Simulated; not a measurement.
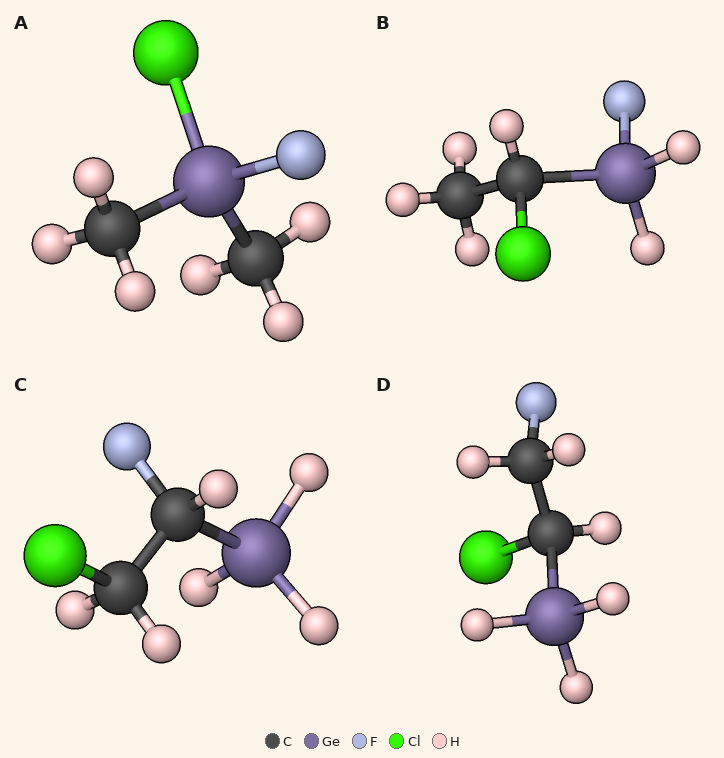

The picture comes from a calculation with the program.

**Which panel belongs to which SMILES?**
(1) F[C@H]([GeH3])CCl
(2) C[C@@H](Cl)[GeH2][F]
(3) FC[C@H](Cl)[GeH3]
(4) [CH3][Ge]([CH3])([F])[Cl]

A is (4), B is (2), C is (1), D is (3).

Cost: 4 timed runs behind this took 13 to 23 s of wall time each, on 2 threads of AMD EPYC 7R13, plus one NVIDIA H100 GPU for 2 of the runs. Shared hosts and GPUs; development build.
